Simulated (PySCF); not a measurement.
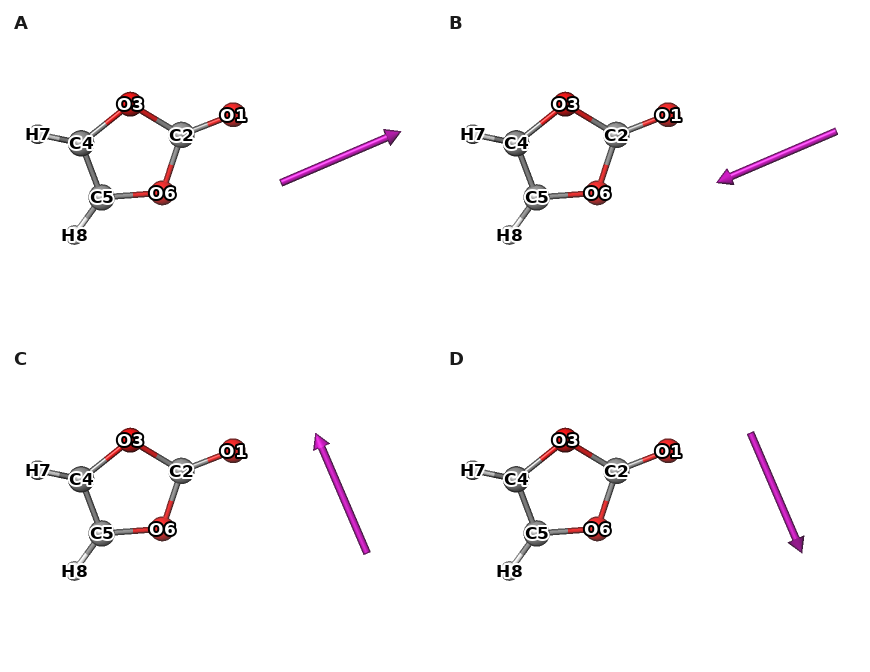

The same molecule four times, each with an arrow. Geometry: a frame of a GFN2-xTB molecular-dynamics simulation, not a minimum. Level of theory: PBE0/def2-SVPD, gas phase (PySCF 2.14.0).

> Which arrow points along the dipole moment, from the negative to the positive end?

B. The dipole moment is 4.39 D; it points from the side of O1 to the side of H7, H8 (the outermost atoms at the two ends).

Run time: the TDDFT PBE0/def2-SVPD run behind this (8 atoms in its input) took 10 s (wall time) on one thread of Arm Neoverse V1, with a peak memory of 0.59 GiB. The host was shared with other jobs, which can slow a run.
